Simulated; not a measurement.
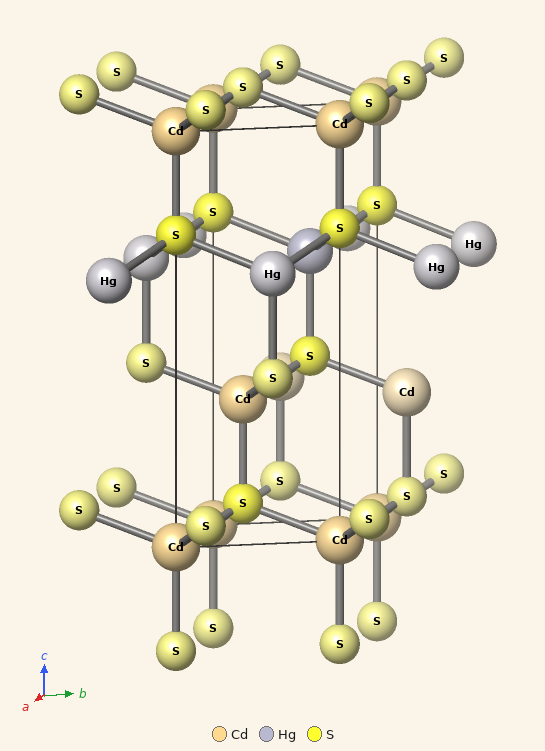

A ball-and-stick rendering, viewed slightly off an axis. The parallelepiped is the simulation cell. Periodic images bonded to atoms of the box are shown as well, in fainter colours.

The input file of the run:
```yaml
crystal:
  lattice:
    - [4.2083124797, 0.0, 0.0]
    - [-2.1041562398, 3.6445055145, 0.0]
    - [0.0, 0.0, 10.2898583358]
  atoms:
    - { symbol: Cd, position: [0.0, 0.0, 0.0016241073] }
    - { symbol: Cd, position: [0.6666666667, 0.3333333333, 0.3330594969] }
    - { symbol: Hg, position: [0.3333333333, 0.6666666667, 0.6658967157] }
    - { symbol: S, position: [0.0, 0.0, 0.752035573] }
    - { symbol: S, position: [0.3333333333, 0.6666666667, 0.4141796971] }
    - { symbol: S, position: [0.6666666667, 0.3333333333, 0.0832044101] }
basis:
  ecutwfc: 420
kpoints:
  mp_grid: { grid: [12, 12, 4] }
  band_path:
    path:
      - [[0.0, 0.0, 0.0], [0.5, 0.0, 0.0], [0.33333333, 0.33333333, 0.0], [0.0, 0.0, 0.0], [0.0, 0.0, 0.5], [0.5, 0.0, 0.5], [0.33333333, 0.33333333, 0.5], [0.0, 0.0, 0.5]]
      - [[0.5, 0.0, 0.5], [0.5, 0.0, 0.0]]
      - [[0.33333333, 0.33333333, 0.5], [0.33333333, 0.33333333, 0.0]]
    npoints: 14
hamiltonian:
  xc: pbe
scf:
  occupations: { method: gaussian, width: 0.02 }
  n_extra_bands: 15
output:
  forces: true
  stress: true
  eigenvalues: true
  populations: true
  dos: { projected: true, de: 0.02, nscf_kmesh: { grid: [18, 18, 6] } }
  bader: true
  write_density: true
  write_potential: true
  elf: true
  volumetric_format: npy
```
Run as:
```sh
dft run input.yaml --threads 1 --pin off --max-ram 2560MiB --backend cpu --events-out ev --progress --plain --runs-dir out
```

Setup: DFT PBE, scalar-relativistic, plane waves, PAW; 420 eV cutoff, k-grid 12×12×4, Gaussian smearing of 0.02 eV, no spin polarisation.

**How are the electrons shared out in a Bader analysis?**

Cd +0.86 e; Hg +0.53 e; S -0.85 to -0.62 e.

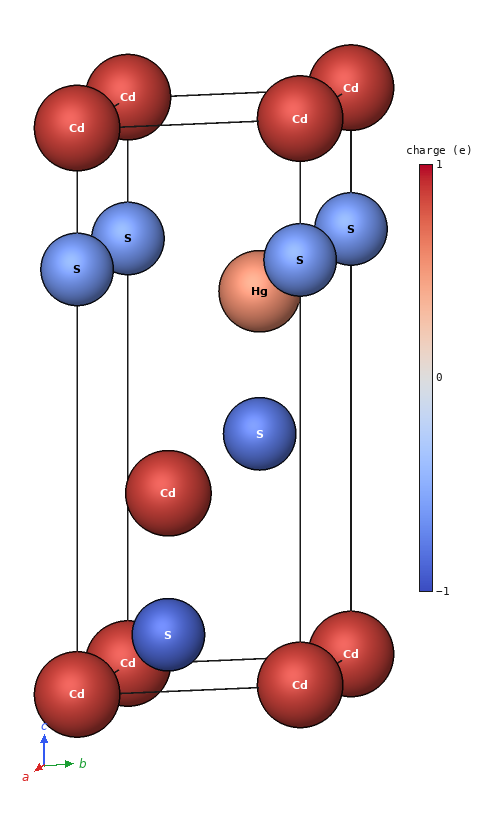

The atoms coloured by those charges.

The starting point was a structure type filled with these elements by a generator (whether the compound takes this form wasn't checked). Earlier steps of the study may have refined or changed the cell and positions. It went into a calculation with the program.

Cost: a run of the PBE single point behind this (6 atoms in its input) took 5.6 min of wall time on one thread of Arm Neoverse V1, with a peak memory of 1.1 GiB. The host was shared, and the program was a development build.
